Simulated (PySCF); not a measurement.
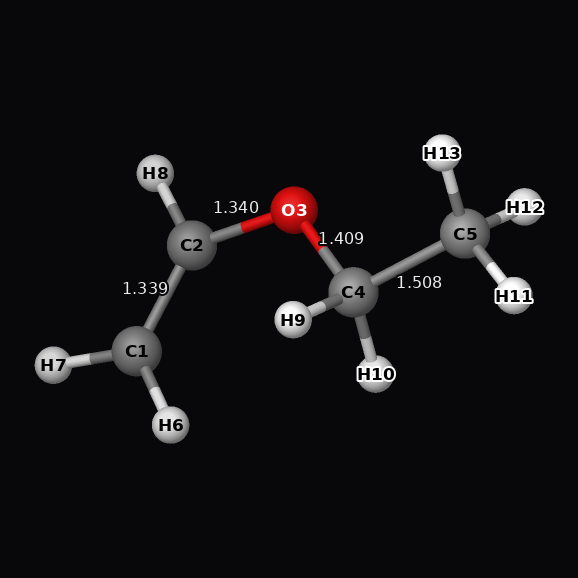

The numbers beside the sticks are distances in Å. Sticks don't show bond order. Computed geometry: PBE0-D3(BJ)/def2-SVP optimisation. No frequency run is at hand to confirm it as a minimum.

> Which of the marked bonds are single, double, triple or aromatic?

C1–C2 double; C2–O3 single; O3–C4 single; C4–C5 single.

> Give the structure as SMILES.

C=COCC

The PBE0-D3(BJ)/def2-SVP geometry optimisation behind this (13 atoms in its input) took 24 s (wall time) on one thread (processor not recorded).
